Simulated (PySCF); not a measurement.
# What a change does: single-point calculation on C$_{2}$LaN$_{2}$

System: C$_{2}$LaN$_{2}$, charge +1.
Method of run 1: RKS PBE0, La lcecp-1-SVP with ECP46, N def2-SVP, C def2-SVP; non-relativistic Hamiltonian with a scalar-relativistic core potential; density fitting (PySCF 2.14.0).

Text and figures count atoms from 1; the logs count them from 0 in places.

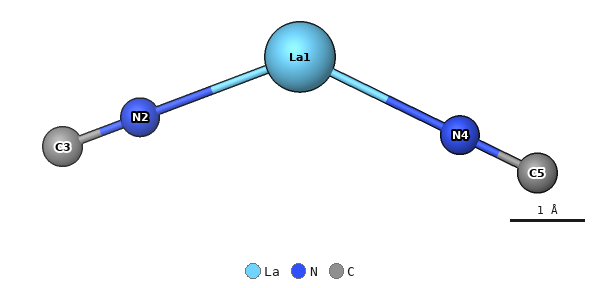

Figure 1. The structure as given in the input (ball-and-stick view, seen at a tilt; atoms are numbered from 1 in the order of the input). Sticks mark near contacts.

Input, run 1:
```python
mol = gto.M(atom='''
La     0.00000     0.00000     0.00000
N      2.22400     0.00000     0.99530
C      3.30110     0.00000     1.47730
N     -2.22400     0.00000     0.99530
C     -3.30110     0.00000     1.47730''',
    basis={'La': 'lcecp-1-SVP', 'N': 'def2-SVP', 'C': 'def2-SVP'},
    ecp={'La': 'lcecp-1-SVP'},
    charge=1, spin=0)
mf = dft.RKS(mol, xc='PBE0')
mf.grids.atom_grid = (50, 194)  # f atoms: at least (60, 302), unpruned
mf = mf.density_fit()  # La AutoAux, N def2-universal-JKFIT, C def2-universal-JKFIT
mf.conv_tol = 1e-08; mf.max_cycle = 55
mf.kernel(dm0)
```

The script is an equivalent of the set-up of the self-consistent field. The run itself was carried out by a driver, which started from the orbitals of the step before it where there was one and computed the further properties.

Launched with:
```bash
OMP_NUM_THREADS=2 python <driver script>
```

Hardware: 2 threads of Arm Neoverse V1, 24 GiB of memory available, shared host.

Output (run 1):
```
init E= -216.644447202095
  HOMO = -0.461423614162297  LUMO = -0.27692664626017  gap/eV = 5.02042
cycle= 1 E= -216.485787433886  delta_E= 0.159  |g|= 0.774  |ddm|= 2.71
  HOMO = -0.399916736773192  LUMO = -0.353438632417898  gap/eV = 1.26473
cycle= 2 E= -215.872472151801  delta_E= 0.613  |g|= 1.67  |ddm|= 2.13
  HOMO = -0.450990494381465  LUMO = -0.304466169033076  gap/eV = 3.98713
cycle= 3 E= -216.63543753113  delta_E= -0.763  |g|= 0.111  |ddm|= 1.52
  HOMO = -0.431088936286088  LUMO = -0.329180908813241  gap/eV = 2.77306
cycle= 4 E= -216.635682264787  delta_E= -0.000245  |g|= 0.116  |ddm|= 0.266
  HOMO = -0.444841323931694  LUMO = -0.319585009450372  gap/eV = 3.40840
cycle= 5 E= -216.63988552725  delta_E= -0.0042  |g|= 0.00529  |ddm|= 0.13
  HOMO = -0.443788448650716  LUMO = -0.318549513081856  gap/eV = 3.40793
cycle= 6 E= -216.639894262037  delta_E= -8.73e-06  |g|= 0.00058  |ddm|= 0.00877
  HOMO = -0.443863939951413  LUMO = -0.318624413758993  gap/eV = 3.40794
cycle= 7 E= -216.639894426388  delta_E= -1.64e-07  |g|= 0.000169  |ddm|= 0.0014
  HOMO = -0.443862543550253  LUMO = -0.318637699486893  gap/eV = 3.40754
cycle= 8 E= -216.639894437498  delta_E= -1.11e-08  |g|= 5.18e-05  |ddm|= 0.000312
  HOMO = -0.443856170909435  LUMO = -0.318641565307188  gap/eV = 3.40726
cycle= 9 E= -216.639894438713  delta_E= -1.22e-09  |g|= 5.41e-06  |ddm|= 9.93e-05
  HOMO = -0.443855161457317  LUMO = -0.31864360452096  gap/eV = 3.40718
Extra cycle  E= -216.639894438727  delta_E= -1.41e-11  |g|= 5.97e-06  |ddm|= 2.34e-05
converged SCF energy = -216.639894438727
```

For run 2 the input was changed thus:
```diff
-La     0.00000     0.00000     0.00000
-N      2.22400     0.00000     0.99530
-C      3.30110     0.00000     1.47730
-N     -2.22400     0.00000     0.99530
-C     -3.30110     0.00000     1.47730''',
+La    -0.00000     0.00000    -0.43619
+N      1.83041    -0.00000     0.83122
+C      2.78454    -0.00000     1.55462
+N     -1.83041    -0.00000     0.83122
+C     -2.78454    -0.00000     1.55462''',
```

Predict how the results change.

With the same method and basis, run 2 lies 14.9 kcal/mol lower. The HOMO goes from −12.08 to −12.53 eV. The LUMO goes from −8.67 to −7.86 eV. The SCF takes 8 iterations against 9.

Output (run 2):
```
init E= -216.690874772996
  HOMO = -0.470264255617696  LUMO = -0.282325296140587  gap/eV = 5.11408
cycle= 1 E= -216.496065413565  delta_E= 0.195  |g|= 0.852  |ddm|= 2.81
  HOMO = -0.416446486414003  LUMO = -0.294772303474729  gap/eV = 3.31092
cycle= 2 E= -215.979697052046  delta_E= 0.516  |g|= 1.69  |ddm|= 1.93
  HOMO = -0.443912843842251  LUMO = -0.300648893099292  gap/eV = 3.89841
cycle= 3 E= -216.658288805631  delta_E= -0.679  |g|= 0.129  |ddm|=  1.3
  HOMO = -0.470305862464877  LUMO = -0.282493934492854  gap/eV = 5.11062
cycle= 4 E= -216.661702633233  delta_E= -0.00341  |g|= 0.076  |ddm|= 0.232
  HOMO = -0.461337808525937  LUMO = -0.288275736305743  gap/eV = 4.70926
cycle= 5 E= -216.663670270572  delta_E= -0.00197  |g|= 0.00356  |ddm|= 0.0882
  HOMO = -0.460632033253999  LUMO = -0.288656726136201  gap/eV = 4.67969
cycle= 6 E= -216.663674184544  delta_E= -3.91e-06  |g|= 0.000316  |ddm|= 0.0052
  HOMO = -0.46064295078741  LUMO = -0.288691128074757  gap/eV = 4.67905
cycle= 7 E= -216.66367421815  delta_E= -3.36e-08  |g|= 5.67e-05  |ddm|= 0.000479
  HOMO = -0.460645216334621  LUMO = -0.288689662015017  gap/eV = 4.67915
cycle= 8 E= -216.663674219351  delta_E= -1.2e-09  |g|= 1.62e-05  |ddm|= 0.000105
  HOMO = -0.460645607013568  LUMO = -0.288689378760504  gap/eV = 4.67917
Extra cycle  E= -216.663674219366  delta_E= -1.44e-11  |g|= 1.95e-05  |ddm|= 3.95e-05
converged SCF energy = -216.663674219366
```

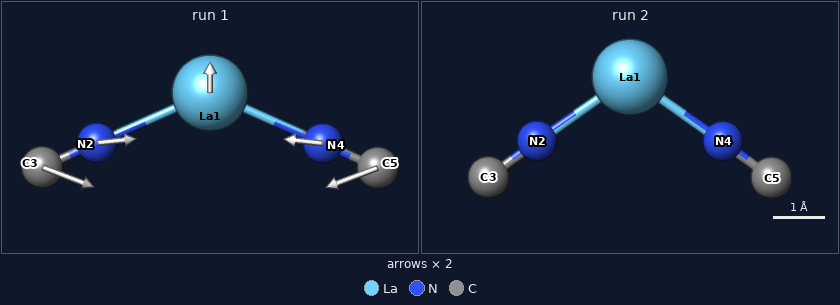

Figure 2. The two input geometries at one scale (ball-and-stick view, seen on its broad side). The white arrows on the first give the shifts of the atoms after the best rigid fit, magnified 2 times. The largest moves after the best rigid fit, 0.55 Å, are those of C3 and C5. By element the largest moves are C 0.55 Å, N 0.40 Å, La 0.31 Å. Among the contacts that change: La1–N2 2.437 → 2.226 Å, La1–C3 3.617 → 3.423 Å, N2–C3 1.180 → 1.197 Å.

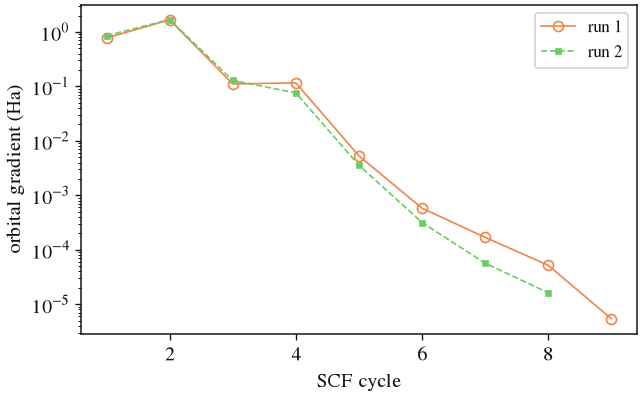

Figure 3. Convergence of the two runs: orbital gradient against the SCF cycle. Run 1 takes 9 cycles in all, and run 2 takes 8.

The two runs side by side:

| quantity | run 1 | run 2 |
| --- | --- | --- |
| outcome | converged | converged |
| total energy (hartree) | −216.639894 | −216.663674 |
| HOMO (eV) | −12.08 | −12.53 |
| LUMO (eV) | −8.67 | −7.86 |
| SCF iterations | 9 | 8 |
| basis functions | 89 | 89 |
| wall time (shared host) | 2.2 s | 1 s |
